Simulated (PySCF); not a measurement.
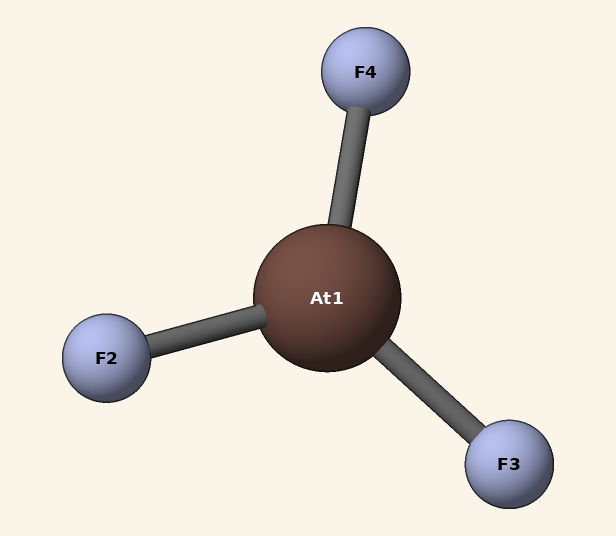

The questions are on Mulliken charges. The geometry was computed by an optimisation with PBE0/def2-TZVP with core potentials. Level of theory: RKS-based PBE0, At def2-TZVP with ECP60, F def2-TZVP; scalar-relativistic core potentials; density fitting (PySCF 2.14.0).

List the Mulliken charges.

```csv
atom,value (e)
At1,1.26
F2,−0.42
F3,−0.42
F4,−0.42
```

This isn't the lowest structure that the search found: a singlet minimum of C2v symmetry lies 7 kJ/mol lower at the level of the geometry. Mulliken values depend strongly on the basis set and can even reverse the polarity of a bond.

Time and hardware: one of the runs behind this, made with PySCF (4 atoms in its input), took 25 s (wall time) on 4 threads (processor not recorded).
